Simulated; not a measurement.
**Run report: ZrH$_{4}$Cl$_{2}$O$_{2}$, molecular dynamics (part 1 of 4)**

ZrH$_{4}$Cl$_{2}$O$_{2}$, computed with RKS PBE-D4/def2-SVP.

It belongs to a series of runs on one base structure; here: dynamics from the highest image of the converged band. Figures and captions count atoms from 1; the log counts them from 0 in places.

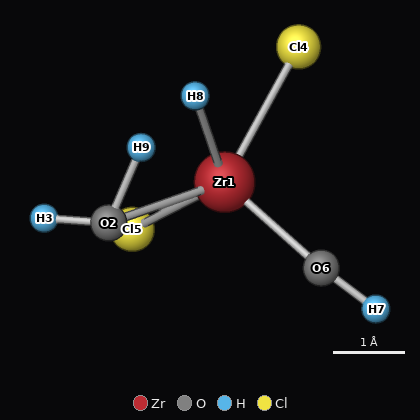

*The input geometry (ball-and-stick view, seen at a tilt; atoms are numbered from 1 in the order of the input). Sticks mark near contacts.*

Bond lengths as drawn: Cl–Zr 2.37 to 2.38 Å, H–O 0.97 to 1.22 Å, H–Zr 2.03 Å and O–Zr 1.90 to 2.18 Å.

## Results in brief

```csv
quantity,value
outcome,finished
mean temperature over the second half,324 K
trajectory,"200 steps, 100 fs"
ensemble,nve
temperature in the input,300.0 K
time step,0.5 fs
potential energy (last step),−30466.1581 eV
mean-field energy (last step),−30465.9225 eV
largest force (length of the vector) (last step),0.954 eV/Å
hardware,"4 threads of Arm Neoverse V1, 24 GiB of memory available, shared host"
wall time,5 min (CPU time 19 min)
peak memory,0.18 GiB
```

So short a trajectory is not equilibrated.

## The input
```yaml
crystal:
  periodic: [false, false, false]
  atoms:
    - { symbol: Zr, position_ang: [0.038794, 0.062711, 0.077829] }
    - { symbol: O, position_ang: [-0.488987, 0.73992, 2.083034] }
    - { symbol: H, position_ang: [-0.782942, 1.662824, 2.211967] }
    - { symbol: Cl, position_ang: [1.757912, 0.255009, -1.543142] }
    - { symbol: Cl, position_ang: [-1.53615, 1.61072, -0.810231] }
    - { symbol: O, position_ang: [-0.54045, -1.745231, 0.073991] }
    - { symbol: H, position_ang: [-0.869378, -2.612466, -0.205352] }
    - { symbol: H, position_ang: [1.55344, 0.305546, 1.402979] }
    - { symbol: H, position_ang: [0.719361, 0.632168, 1.979725] }
basis:
  gaussian: { orbitals: def2-SVP }
hamiltonian:
  xc: pbe
  dispersion: d4
md:
  timestep: 0.5
  n_steps: 200
  ensemble: nve
  temperature: 300.0
  initial_velocities: maxwell_boltzmann
  seed: 5555
```

Launched with:
```bash
dft run input.yaml --threads 4 --pin off --max-ram 5120MiB --backend cpu --events-out ev --progress --plain --runs-dir out
```

## Output
```
Engine: dft, aarch64-unknown-linux-gnu
Functional definition: PBE
  parameter kappa = 0.804
  parameter beta = 0.06672455060314922
  exchange = pbe_x(kappa = kappa, mu = beta*pi^2/3)
  correlation = pbe_c(beta = beta)
1186 factors; their error is unknown
mean field evaluation 1: about -30455.0935 eV, gradient 7.8e1 eV
mean field evaluation 2: about -30264.6991 eV, gradient 2.8e2 eV
mean field evaluation 4: about -30463.4207 eV, gradient 3.0e1 eV
mean field evaluation 8: about -30465.8741 eV, gradient 4.0e-1 eV
mean field evaluation 16: about -30465.8300 eV, gradient 1.8e-3 eV
mean field -30465.83001343 eV, -1119.5986025122 hartree, gradient 3.9e-5 eV, S^2 0.000000; 0 other end points of the search recorded, 0 dependent functions left out
the calculation of the forces begins
reference -30465.83010136 eV, -1119.5986057438 hartree; 33, 33 occupied and 82, 82 virtual orbitals, 1186 factors
md step     0: t =     0.00 fs  T =   300.0 K  F+E_penalty+E_count = -30466.06764795 eV  E_kin = 0.271446 eV  conserved = -30465.79620195 eV  (30 SCF iters)
these checks for a lower state are left out or cut short: starts, cluster_reference, orbital_swaps, neighbouring_geometries, increment
1186 factors; their error is unknown
mean field -30465.82701431 eV, -1119.5984922968 hartree, gradient 1.4e-5 eV, S^2 0.000000; 0 other end points of the search recorded, 0 dependent functions left out
the calculation of the forces begins
reference -30465.82710222 eV, -1119.5984955272 hartree; 33, 33 occupied and 82, 82 virtual orbitals, 1186 factors
md step     1: t =     0.50 fs  T =   296.9 K  F+E_penalty+E_count = -30466.06473172 eV  E_kin = 0.268632 eV  conserved = -30465.79609999 eV  (32 SCF iters, 3 dispersion substeps)
[... from here on the SCF iterations and repeated set-up lines of each step are left out, up to the last step ...]
md step     2: t =     1.00 fs  T =   288.8 K  F+E_penalty+E_count = -30466.05718285 eV  E_kin = 0.261287 eV  conserved = -30465.79589578 eV  (32 SCF iters, 3 dispersion substeps)
md step     3: t =     1.50 fs  T =   279.0 K  F+E_penalty+E_count = -30466.04809131 eV  E_kin = 0.252405 eV  conserved = -30465.79568610 eV  (32 SCF iters, 3 dispersion substeps)
md step     4: t =     2.00 fs  T =   270.9 K  F+E_penalty+E_count = -30466.04067699 eV  E_kin = 0.245117 eV  conserved = -30465.79556000 eV  (32 SCF iters, 3 dispersion substeps)
md step     5: t =     2.50 fs  T =   266.7 K  F+E_penalty+E_count = -30466.03690110 eV  E_kin = 0.241338 eV  conserved = -30465.79556274 eV  (32 SCF iters, 3 dispersion substeps)
md step     6: t =     3.00 fs  T =   266.4 K  F+E_penalty+E_count = -30466.03674407 eV  E_kin = 0.241061 eV  conserved = -30465.79568310 eV  (31 SCF iters, 3 dispersion substeps)
md step     7: t =     3.50 fs  T =   268.0 K  F+E_penalty+E_count = -30466.03836415 eV  E_kin = 0.242499 eV  conserved = -30465.79586489 eV  (32 SCF iters, 3 dispersion substeps)
md step     8: t =     4.00 fs  T =   268.5 K  F+E_penalty+E_count = -30466.03897255 eV  E_kin = 0.242941 eV  conserved = -30465.79603137 eV  (32 SCF iters, 3 dispersion substeps)
md step     9: t =     4.50 fs  T =   265.2 K  F+E_penalty+E_count = -30466.03604128 eV  E_kin = 0.239930 eV  conserved = -30465.79611122 eV  (32 SCF iters, 3 dispersion substeps)
md step    10: t =     5.00 fs  T =   256.8 K  F+E_penalty+E_count = -30466.02842893 eV  E_kin = 0.232369 eV  conserved = -30465.79606015 eV  (32 SCF iters, 3 dispersion substeps)
md step    11: t =     5.50 fs  T =   244.4 K  F+E_penalty+E_count = -30466.01704713 eV  E_kin = 0.221162 eV  conserved = -30465.79588529 eV  (32 SCF iters, 3 dispersion substeps)
md step    12: t =     6.00 fs  T =   231.0 K  F+E_penalty+E_count = -30466.00469992 eV  E_kin = 0.209040 eV  conserved = -30465.79565948 eV  (33 SCF iters, 3 dispersion substeps)
md step    13: t =     6.50 fs  T =   220.4 K  F+E_penalty+E_count = -30465.99491420 eV  E_kin = 0.199413 eV  conserved = -30465.79550109 eV  (32 SCF iters, 3 dispersion substeps)
md step    14: t =     7.00 fs  T =   215.1 K  F+E_penalty+E_count = -30465.99012123 eV  E_kin = 0.194614 eV  conserved = -30465.79550718 eV  (32 SCF iters, 3 dispersion substeps)
md step    15: t =     7.50 fs  T =   215.0 K  F+E_penalty+E_count = -30465.99020291 eV  E_kin = 0.194521 eV  conserved = -30465.79568210 eV  (34 SCF iters, 3 dispersion substeps)
md step    16: t =     8.00 fs  T =   217.2 K  F+E_penalty+E_count = -30465.99244530 eV  E_kin = 0.196519 eV  conserved = -30465.79592660 eV  (33 SCF iters, 3 dispersion substeps)
md step    17: t =     8.50 fs  T =   217.7 K  F+E_penalty+E_count = -30465.99303943 eV  E_kin = 0.196935 eV  conserved = -30465.79610457 eV  (33 SCF iters, 3 dispersion substeps)
md step    18: t =     9.00 fs  T =   213.3 K  F+E_penalty+E_count = -30465.98915513 eV  E_kin = 0.193027 eV  conserved = -30465.79612807 eV  (31 SCF iters, 3 dispersion substeps)
md step    19: t =     9.50 fs  T =   203.7 K  F+E_penalty+E_count = -30465.98031356 eV  E_kin = 0.184314 eV  conserved = -30465.79599959 eV  (33 SCF iters, 3 dispersion substeps)
md step    20: t =    10.00 fs  T =   190.8 K  F+E_penalty+E_count = -30465.96839962 eV  E_kin = 0.172606 eV  conserved = -30465.79579376 eV  (32 SCF iters, 3 dispersion substeps)
md step    21: t =    10.50 fs  T =   177.9 K  F+E_penalty+E_count = -30465.95653398 eV  E_kin = 0.160923 eV  conserved = -30465.79561095 eV  (32 SCF iters, 3 dispersion substeps)
md step    22: t =    11.00 fs  T =   168.0 K  F+E_penalty+E_count = -30465.94753415 eV  E_kin = 0.152008 eV  conserved = -30465.79552574 eV  (33 SCF iters, 3 dispersion substeps)
md step    23: t =    11.50 fs  T =   162.7 K  F+E_penalty+E_count = -30465.94274559 eV  E_kin = 0.147186 eV  conserved = -30465.79555956 eV  (31 SCF iters, 3 dispersion substeps)
md step    24: t =    12.00 fs  T =   161.4 K  F+E_penalty+E_count = -30465.94167988 eV  E_kin = 0.145997 eV  conserved = -30465.79568320 eV  (31 SCF iters, 3 dispersion substeps)
md step    25: t =    12.50 fs  T =   162.0 K  F+E_penalty+E_count = -30465.94243961 eV  E_kin = 0.146599 eV  conserved = -30465.79584074 eV  (32 SCF iters, 3 dispersion substeps)
md step    26: t =    13.00 fs  T =   162.1 K  F+E_penalty+E_count = -30465.94259763 eV  E_kin = 0.146628 eV  conserved = -30465.79597010 eV  (33 SCF iters, 3 dispersion substeps)
md step    27: t =    13.50 fs  T =   159.3 K  F+E_penalty+E_count = -30465.94018414 eV  E_kin = 0.144165 eV  conserved = -30465.79601917 eV  (33 SCF iters, 3 dispersion substeps)
md step    28: t =    14.00 fs  T =   153.1 K  F+E_penalty+E_count = -30465.93452637 eV  E_kin = 0.138571 eV  conserved = -30465.79595563 eV  (33 SCF iters, 3 dispersion substeps)
md step    29: t =    14.50 fs  T =   144.7 K  F+E_penalty+E_count = -30465.92672613 eV  E_kin = 0.130938 eV  conserved = -30465.79578831 eV  (32 SCF iters, 3 dispersion substeps)
md step    30: t =    15.00 fs  T =   136.9 K  F+E_penalty+E_count = -30465.91947026 eV  E_kin = 0.123888 eV  conserved = -30465.79558238 eV  (33 SCF iters, 3 dispersion substeps)
md step    31: t =    15.50 fs  T =   133.2 K  F+E_penalty+E_count = -30465.91597489 eV  E_kin = 0.120530 eV  conserved = -30465.79544446 eV  (33 SCF iters, 3 dispersion substeps)
md step    32: t =    16.00 fs  T =   135.8 K  F+E_penalty+E_count = -30465.91835311 eV  E_kin = 0.122893 eV  conserved = -30465.79546043 eV  (33 SCF iters, 3 dispersion substeps)
md step    33: t =    16.50 fs  T =   144.5 K  F+E_penalty+E_count = -30465.92634122 eV  E_kin = 0.130713 eV  conserved = -30465.79562781 eV  (32 SCF iters, 3 dispersion substeps)
md step    34: t =    17.00 fs  T =   156.4 K  F+E_penalty+E_count = -30465.93736051 eV  E_kin = 0.141512 eV  conserved = -30465.79584829 eV  (31 SCF iters, 3 dispersion substeps)
md step    35: t =    17.50 fs  T =   168.0 K  F+E_penalty+E_count = -30465.94800657 eV  E_kin = 0.152011 eV  conserved = -30465.79599574 eV  (32 SCF iters, 3 dispersion substeps)
md step    36: t =    18.00 fs  T =   176.8 K  F+E_penalty+E_count = -30465.95596705 eV  E_kin = 0.159966 eV  conserved = -30465.79600101 eV  (32 SCF iters, 3 dispersion substeps)
md step    37: t =    18.50 fs  T =   182.6 K  F+E_penalty+E_count = -30465.96110673 eV  E_kin = 0.165220 eV  conserved = -30465.79588721 eV  (32 SCF iters, 3 dispersion substeps)
md step    38: t =    19.00 fs  T =   187.2 K  F+E_penalty+E_count = -30465.96516614 eV  E_kin = 0.169423 eV  conserved = -30465.79574324 eV  (31 SCF iters, 3 dispersion substeps)
md step    39: t =    19.50 fs  T =   193.2 K  F+E_penalty+E_count = -30465.97045495 eV  E_kin = 0.174792 eV  conserved = -30465.79566298 eV  (32 SCF iters, 3 dispersion substeps)
md step    40: t =    20.00 fs  T =   201.9 K  F+E_penalty+E_count = -30465.97841967 eV  E_kin = 0.182720 eV  conserved = -30465.79569948 eV  (32 SCF iters, 3 dispersion substeps)
md step    41: t =    20.50 fs  T =   213.3 K  F+E_penalty+E_count = -30465.98881650 eV  E_kin = 0.192968 eV  conserved = -30465.79584828 eV  (32 SCF iters, 3 dispersion substeps)
md step    42: t =    21.00 fs  T =   225.1 K  F+E_penalty+E_count = -30465.99975649 eV  E_kin = 0.203697 eV  conserved = -30465.79605931 eV  (33 SCF iters, 3 dispersion substeps)
md step    43: t =    21.50 fs  T =   234.5 K  F+E_penalty+E_count = -30466.00846769 eV  E_kin = 0.212212 eV  conserved = -30465.79625574 eV  (33 SCF iters, 3 dispersion substeps)
md step    44: t =    22.00 fs  T =   238.9 K  F+E_penalty+E_count = -30466.01247527 eV  E_kin = 0.216124 eV  conserved = -30465.79635110 eV  (33 SCF iters, 3 dispersion substeps)
md step    45: t =    22.50 fs  T =   237.2 K  F+E_penalty+E_count = -30466.01089662 eV  E_kin = 0.214621 eV  conserved = -30465.79627576 eV  (33 SCF iters, 3 dispersion substeps)
md step    46: t =    23.00 fs  T =   231.4 K  F+E_penalty+E_count = -30466.00542379 eV  E_kin = 0.209402 eV  conserved = -30465.79602130 eV  (33 SCF iters, 3 dispersion substeps)
md step    47: t =    23.50 fs  T =   226.2 K  F+E_penalty+E_count = -30466.00033599 eV  E_kin = 0.204653 eV  conserved = -30465.79568285 eV  (34 SCF iters, 3 dispersion substeps)
md step    48: t =    24.00 fs  T =   227.1 K  F+E_penalty+E_count = -30466.00097462 eV  E_kin = 0.205527 eV  conserved = -30465.79544724 eV  (31 SCF iters, 3 dispersion substeps)
md step    49: t =    24.50 fs  T =   238.1 K  F+E_penalty+E_count = -30466.01094561 eV  E_kin = 0.215455 eV  conserved = -30465.79549097 eV  (32 SCF iters, 3 dispersion substeps)
md step    50: t =    25.00 fs  T =   258.3 K  F+E_penalty+E_count = -30466.02954485 eV  E_kin = 0.233695 eV  conserved = -30465.79584950 eV  (32 SCF iters, 3 dispersion substeps)
md step    51: t =    25.50 fs  T =   281.7 K  F+E_penalty+E_count = -30466.05128448 eV  E_kin = 0.254914 eV  conserved = -30465.79637055 eV  (32 SCF iters, 3 dispersion substeps)
md step    52: t =    26.00 fs  T =   299.9 K  F+E_penalty+E_count = -30466.06818725 eV  E_kin = 0.271385 eV  conserved = -30465.79680178 eV  (32 SCF iters, 3 dispersion substeps)
md step    53: t =    26.50 fs  T =   305.7 K  F+E_penalty+E_count = -30466.07357008 eV  E_kin = 0.276623 eV  conserved = -30465.79694704 eV  (32 SCF iters, 3 dispersion substeps)
md step    54: t =    27.00 fs  T =   296.5 K  F+E_penalty+E_count = -30466.06505271 eV  E_kin = 0.268288 eV  conserved = -30465.79676479 eV  (31 SCF iters, 3 dispersion substeps)
md step    55: t =    27.50 fs  T =   275.1 K  F+E_penalty+E_count = -30466.04528116 eV  E_kin = 0.248923 eV  conserved = -30465.79635812 eV  (31 SCF iters, 3 dispersion substeps)
md step    56: t =    28.00 fs  T =   248.2 K  F+E_penalty+E_count = -30466.02044640 eV  E_kin = 0.224556 eV  conserved = -30465.79589064 eV  (32 SCF iters, 3 dispersion substeps)
md step    57: t =    28.50 fs  T =   223.6 K  F+E_penalty+E_count = -30465.99780425 eV  E_kin = 0.202302 eV  conserved = -30465.79550226 eV  (32 SCF iters, 3 dispersion substeps)
md step    58: t =    29.00 fs  T =   208.0 K  F+E_penalty+E_count = -30465.98347163 eV  E_kin = 0.188200 eV  conserved = -30465.79527171 eV  (30 SCF iters, 3 dispersion substeps)
md step    59: t =    29.50 fs  T =   205.4 K  F+E_penalty+E_count = -30465.98111834 eV  E_kin = 0.185893 eV  conserved = -30465.79522550 eV  (31 SCF iters, 3 dispersion substeps)
md step    60: t =    30.00 fs  T =   216.7 K  F+E_penalty+E_count = -30465.99147652 eV  E_kin = 0.196111 eV  conserved = -30465.79536513 eV  (32 SCF iters, 3 dispersion substeps)
md step    61: t =    30.50 fs  T =   239.4 K  F+E_penalty+E_count = -30466.01230818 eV  E_kin = 0.216629 eV  conserved = -30465.79567907 eV  (32 SCF iters, 3 dispersion substeps)
md step    62: t =    31.00 fs  T =   268.0 K  F+E_penalty+E_count = -30466.03865803 eV  E_kin = 0.242529 eV  conserved = -30465.79612944 eV  (32 SCF iters, 3 dispersion substeps)
md step    63: t =    31.50 fs  T =   295.0 K  F+E_penalty+E_count = -30466.06357907 eV  E_kin = 0.266957 eV  conserved = -30465.79662158 eV  (32 SCF iters, 3 dispersion substeps)
md step    64: t =    32.00 fs  T =   312.5 K  F+E_penalty+E_count = -30466.07973388 eV  E_kin = 0.282747 eV  conserved = -30465.79698685 eV  (33 SCF iters, 3 dispersion substeps)
md step    65: t =    32.50 fs  T =   315.0 K  F+E_penalty+E_count = -30466.08205151 eV  E_kin = 0.285034 eV  conserved = -30465.79701749 eV  (33 SCF iters, 3 dispersion substeps)
md step    66: t =    33.00 fs  T =   303.1 K  F+E_penalty+E_count = -30466.07079880 eV  E_kin = 0.274211 eV  conserved = -30465.79658761 eV  (33 SCF iters, 3 dispersion substeps)
md step    67: t =    33.50 fs  T =   284.4 K  F+E_penalty+E_count = -30466.05318644 eV  E_kin = 0.257359 eV  conserved = -30465.79582716 eV  (33 SCF iters, 3 dispersion substeps)
md step    68: t =    34.00 fs  T =   271.8 K  F+E_penalty+E_count = -30466.04107419 eV  E_kin = 0.245901 eV  conserved = -30465.79517316 eV  (33 SCF iters, 3 dispersion substeps)
md step    69: t =    34.50 fs  T =   275.5 K  F+E_penalty+E_count = -30466.04433928 eV  E_kin = 0.249233 eV  conserved = -30465.79510631 eV  (33 SCF iters, 3 dispersion substeps)
md step    70: t =    35.00 fs  T =   296.4 K  F+E_penalty+E_count = -30466.06390808 eV  E_kin = 0.268193 eV  conserved = -30465.79571493 eV  (33 SCF iters, 3 dispersion substeps)
md step    71: t =    35.50 fs  T =   324.9 K  F+E_penalty+E_count = -30466.09056313 eV  E_kin = 0.293981 eV  conserved = -30465.79658217 eV  (32 SCF iters, 3 dispersion substeps)
md step    72: t =    36.00 fs  T =   346.9 K  F+E_penalty+E_count = -30466.11100751 eV  E_kin = 0.313839 eV  conserved = -30465.79716872 eV  (33 SCF iters, 3 dispersion substeps)
md step    73: t =    36.50 fs  T =   352.2 K  F+E_penalty+E_count = -30466.11586178 eV  E_kin = 0.318633 eV  conserved = -30465.79722848 eV  (32 SCF iters, 3 dispersion substeps)
md step    74: t =    37.00 fs  T =   339.0 K  F+E_penalty+E_count = -30466.10361716 eV  E_kin = 0.306758 eV  conserved = -30465.79685874 eV  (33 SCF iters, 3 dispersion substeps)
md step    75: t =    37.50 fs  T =   313.0 K  F+E_penalty+E_count = -30466.07950543 eV  E_kin = 0.283206 eV  conserved = -30465.79629944 eV  (33 SCF iters, 3 dispersion substeps)
md step    76: t =    38.00 fs  T =   283.2 K  F+E_penalty+E_count = -30466.05198786 eV  E_kin = 0.256228 eV  conserved = -30465.79575949 eV  (34 SCF iters, 3 dispersion substeps)
md step    77: t =    38.50 fs  T =   258.7 K  F+E_penalty+E_count = -30466.02947683 eV  E_kin = 0.234112 eV  conserved = -30465.79536451 eV  (33 SCF iters, 3 dispersion substeps)
md step    78: t =    39.00 fs  T =   246.5 K  F+E_penalty+E_count = -30466.01821717 eV  E_kin = 0.223037 eV  conserved = -30465.79517990 eV  (34 SCF iters, 3 dispersion substeps)
md step    79: t =    39.50 fs  T =   249.7 K  F+E_penalty+E_count = -30466.02113042 eV  E_kin = 0.225893 eV  conserved = -30465.79523766 eV  (34 SCF iters, 3 dispersion substeps)
md step    80: t =    40.00 fs  T =   267.2 K  F+E_penalty+E_count = -30466.03726736 eV  E_kin = 0.241725 eV  conserved = -30465.79554207 eV  (33 SCF iters, 3 dispersion substeps)
md step    81: t =    40.50 fs  T =   293.7 K  F+E_penalty+E_count = -30466.06179740 eV  E_kin = 0.265745 eV  conserved = -30465.79605214 eV  (32 SCF iters, 3 dispersion substeps)
md step    82: t =    41.00 fs  T =   320.7 K  F+E_penalty+E_count = -30466.08678499 eV  E_kin = 0.290131 eV  conserved = -30465.79665350 eV  (33 SCF iters, 3 dispersion substeps)
md step    83: t =    41.50 fs  T =   338.2 K  F+E_penalty+E_count = -30466.10315054 eV  E_kin = 0.306014 eV  conserved = -30465.79713694 eV  (33 SCF iters, 3 dispersion substeps)
md step    84: t =    42.00 fs  T =   339.1 K  F+E_penalty+E_count = -30466.10403157 eV  E_kin = 0.306804 eV  conserved = -30465.79722768 eV  (33 SCF iters, 3 dispersion substeps)
md step    85: t =    42.50 fs  T =   322.9 K  F+E_penalty+E_count = -30466.08891810 eV  E_kin = 0.292190 eV  conserved = -30465.79672846 eV  (33 SCF iters, 3 dispersion substeps)
md step    86: t =    43.00 fs  T =   299.0 K  F+E_penalty+E_count = -30466.06627256 eV  E_kin = 0.270503 eV  conserved = -30465.79576951 eV  (32 SCF iters, 3 dispersion substeps)
md step    87: t =    43.50 fs  T =   283.1 K  F+E_penalty+E_count = -30466.05106420 eV  E_kin = 0.256134 eV  conserved = -30465.79493012 eV  (33 SCF iters, 3 dispersion substeps)
md step    88: t =    44.00 fs  T =   288.5 K  F+E_penalty+E_count = -30466.05595118 eV  E_kin = 0.261073 eV  conserved = -30465.79487768 eV  (33 SCF iters, 3 dispersion substeps)
md step    89: t =    44.50 fs  T =   316.0 K  F+E_penalty+E_count = -30466.08164536 eV  E_kin = 0.285937 eV  conserved = -30465.79570858 eV  (32 SCF iters, 3 dispersion substeps)
md step    90: t =    45.00 fs  T =   352.3 K  F+E_penalty+E_count = -30466.11560570 eV  E_kin = 0.318790 eV  conserved = -30465.79681582 eV  (33 SCF iters, 3 dispersion substeps)
md step    91: t =    45.50 fs  T =   379.4 K  F+E_penalty+E_count = -30466.14080383 eV  E_kin = 0.343309 eV  conserved = -30465.79749436 eV  (33 SCF iters, 3 dispersion substeps)
md step    92: t =    46.00 fs  T =   385.4 K  F+E_penalty+E_count = -30466.14623074 eV  E_kin = 0.348745 eV  conserved = -30465.79748622 eV  (33 SCF iters, 3 dispersion substeps)
md step    93: t =    46.50 fs  T =   369.4 K  F+E_penalty+E_count = -30466.13121909 eV  E_kin = 0.334254 eV  conserved = -30465.79696554 eV  (33 SCF iters, 3 dispersion substeps)
md step    94: t =    47.00 fs  T =   339.3 K  F+E_penalty+E_count = -30466.10325771 eV  E_kin = 0.307007 eV  conserved = -30465.79625051 eV  (33 SCF iters, 3 dispersion substeps)
md step    95: t =    47.50 fs  T =   306.9 K  F+E_penalty+E_count = -30466.07325084 eV  E_kin = 0.277646 eV  conserved = -30465.79560526 eV  (33 SCF iters, 3 dispersion substeps)
md step    96: t =    48.00 fs  T =   283.0 K  F+E_penalty+E_count = -30466.05130064 eV  E_kin = 0.256108 eV  conserved = -30465.79519229 eV  (33 SCF iters, 3 dispersion substeps)
```
